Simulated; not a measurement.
A series of calculations on Mg63CrSi32

### Relaxation

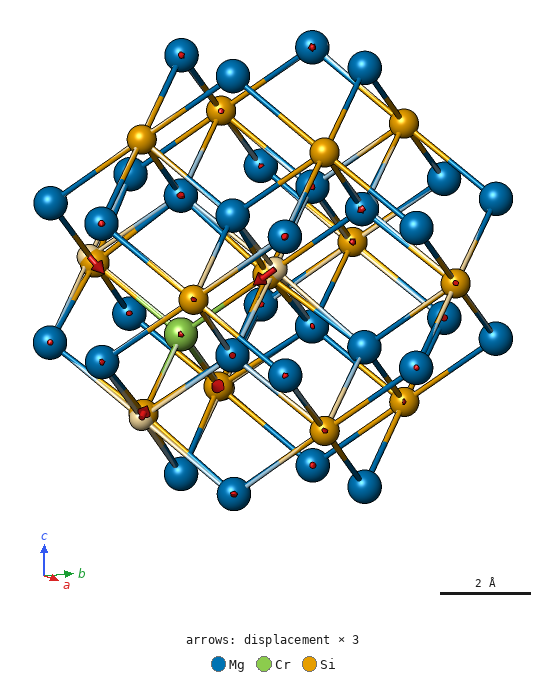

A relaxation of a defect cell of composition Mg$_{63}$CrSi$_{32}$ (cell charge +1). The starting structure is drawn faded, the final one solid; red arrows show the displacements, 3 times their true length.

A ball-and-stick model of the atoms within 5.8 Å of the atom that moves most (axes of the cell of the calculation (origin shifted)), seen slightly off an axis.

Level of theory: DFT, PBEsol, PAW, plane waves. Set-up: plane-wave cutoff 420 eV; k-point mesh 1 × 1 × 1; mesh shifted by (0.25, 0.25, 0.25); collinear spin; atoms relaxed in a fixed cell; force threshold 0.03 eV/Å; at most 80 steps.

What did the optimiser do to the structure, and how much energy did it gain?

Answer. The atom that moves furthest is a Si atom (0.22 Å along [−1 −1 −1]). Largest moves by element: Si 0.22 Å, Mg 0.07 Å, Cr 0.04 Å. The cell stays as it was. Among the contacts that change: Cr–Si 2.771 → 2.583 Å, Mg–Si 2.669 → 2.827 Å, Cr–Si 2.723 → 2.581 Å, Mg–Si 2.676 → 2.803 Å. Bond angles that change, for instance: Si–Mg–Si 110.1° → 103.4°, Si–Mg–Si 109.7° → 103.7°, Si–Mg–Si 107.4° → 112.1°. After 3 geometry steps the energy has fallen by 0.560 eV per cell of the calculation. The largest force component goes from 0.71 to 0.026 eV/Å. Cost: 8.5 s on 1 × NVIDIA GB200 with 8 threads of Arm Neoverse-V2, peak memory 2.3 GiB.

Limits of the set-up: the cell is charged, on a uniform background, and energies carry no finite-size correction.

### Relaxation

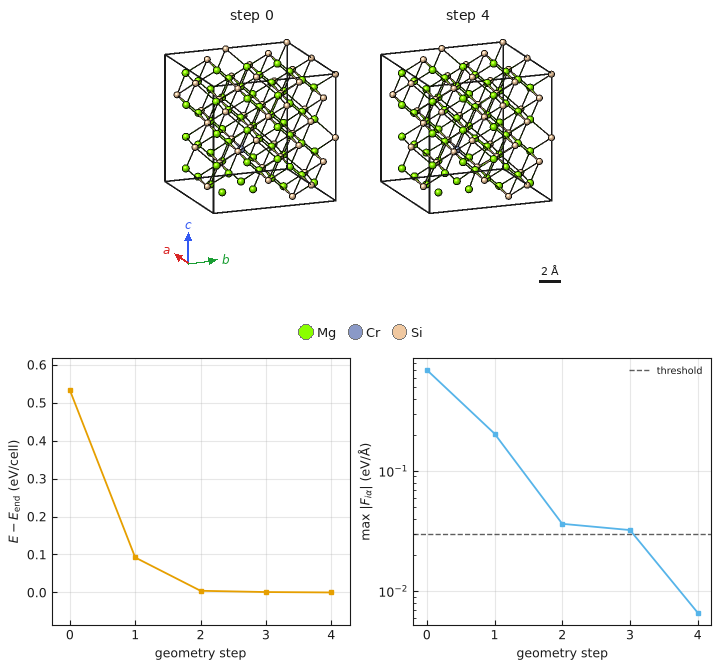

First and last geometry of a relaxation of a defect cell of composition Mg$_{63}$CrSi$_{32}$ (cell charge −1), with the history of the run. A ball-and-stick model of the cell of the calculation (origin shifted), seen from a free direction.

Theory: DFT, PBEsol, PAW, plane waves. Set-up: plane-wave cutoff 420 eV; k-point mesh 1 × 1 × 1; mesh shifted by (0.25, 0.25, 0.25); collinear spin; atoms relaxed in a fixed cell; force threshold 0.03 eV/Å; at most 80 steps.

**Did the run converge, and what did it change?**

It converged. The energy falls by 0.533 eV per cell of the calculation in 4 geometry steps. The largest force component goes from 0.7 to 0.0066 eV/Å. The largest move is that of a Si atom, 0.21 Å roughly along [−1 −1 −1]. Largest moves by element: Si 0.21 Å, Mg 0.07 Å, Cr 0.06 Å. The cell doesn't change. Among the contacts that change: Cr–Si 2.771 → 2.595 Å, Mg–Si 2.669 → 2.832 Å, Cr–Si 2.760 → 2.616 Å, Cr–Si 2.723 → 2.595 Å. Among the angles between lasting bonds that change: Si–Mg–Si 110.4° → 104.3°, Si–Mg–Si 109.7° → 104.6°, Si–Mg–Si 107.4° → 112.1°. The run took 8.3 s on 1 × NVIDIA GB200 with 8 threads of Arm Neoverse-V2, peak memory 2.3 GiB.

```
step  E − E(0), meV/atom  largest force component, eV/Å
   0                0.00                         0.6953
   1               -4.59                         0.2048
   2               -5.51                         0.0363
   3               -5.54                         0.0322
   4               -5.55                         0.0066
```

Limits of the set-up: the cell is charged, on a uniform background, and energies carry no finite-size correction.

### Defect

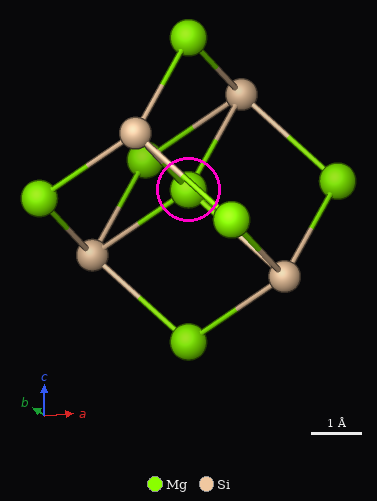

Perfect Mg2Si. The picture is a ball-and-stick view of the atoms within 3.3 Å of one point, seen slightly off an axis.

Method: DFT, PBEsol, PAW, plane waves. Settings: plane-wave cutoff 420 eV; k-point mesh 1 × 1 × 1; mesh shifted by (0.25, 0.25, 0.25); collinear spin. Fermi-Dirac smearing of 0.01 eV. A uniform background neutralises the charged cell. The axes drawn are those of the host's conventional cell.

A magnesium atom is replaced by chromium at the ringed place, in charge state −1. The supercell has 96 sites, and the atoms are relaxed at the host's cell.

Q: Predict the relaxed surroundings of the defect.

A: In the host the Mg atom has 4 Si at 2.74 Å, 6 Mg at 3.16 Å; the Cr atom ends with 4 Si at 2.59 to 2.62 Å. Of the host's atoms, a silicon atom moves furthest from its site, by 0.15 Å. The cell's net moment is 1.00 μB.

The relaxed defect, seen from the same direction:

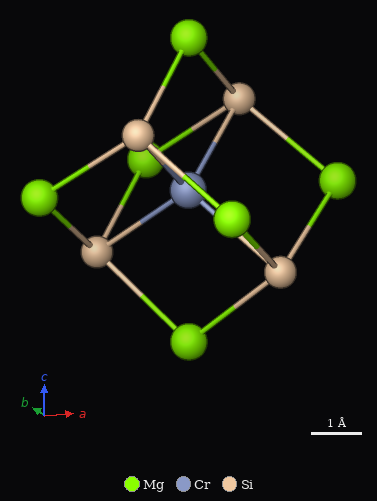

Limits of the set-up: the cell is charged, on a uniform background, and energies carry no finite-size correction.
